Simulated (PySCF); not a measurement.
System: C$_{4}$H$_{12}$Al$_{2}$F$_{2}$ ((Me2Al-mu-F)2).

```csv
atom,x (Å),y (Å),z (Å)
Al,0.3242,1.3464,-0.3058
C,-0.2541,1.9893,-2.0463
C,1.3042,2.2913,1.0819
F,-1.0385,0.3652,0.4770
Al,-0.3460,-1.3443,0.3104
C,-1.3344,-2.3053,-1.0601
C,0.2569,-1.9717,2.0485
F,1.0119,-0.3646,-0.4836
H,-0.8897,1.2532,-2.5650
H,-0.8311,2.9255,-1.9654
H,0.6060,2.2013,-2.7036
H,1.4615,1.6607,1.9722
H,2.2976,2.6171,0.7305
H,0.7701,3.1984,1.4109
H,-1.4207,-1.7176,-1.9887
H,-2.3581,-2.5459,-0.7274
H,-0.8504,-3.2618,-1.3189
H,0.6847,-1.1560,2.6539
H,1.0340,-2.7481,1.9479
H,-0.5657,-2.4190,2.6308
```

Geometry: PBE0-D3(BJ)/def2-SVP.

Computed with PBE0/pcSseg-1 Al:pcSseg-2, SCF density, gas phase, non-relativistic (PySCF 2.14.0).

Q: What can the converged electron density and electron localisation function tell about the bonding?

A: C–Al (1.94 Å): ρ at the midpoint is about 0.77 e/Å³; the ELF peaks at about 0.95 between the atoms (a polar covalent bond).
C–H (1.10 Å): ρ at the midpoint is about 1.9 e/Å³; the ELF climbs to about 1 towards the hydrogen, as it does in any bond to H: a covalent bond by its length.

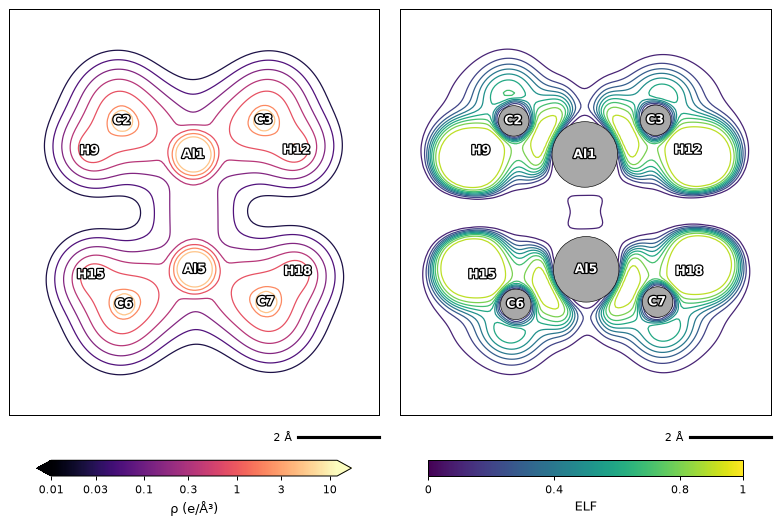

Computed electron density and electron localisation function on the plane of atoms C6, Al5 and C7, in this order. Grey discs cover the atomic cores in the ELF map. 

The PBE0/pcSseg-1 Al:pcSseg-2 NMR shielding run behind this (20 atoms in its input) took 34 s of wall time on 2 threads of Intel Xeon 6975P-C, with a peak memory of 2.1 GiB. The host was shared with other jobs.
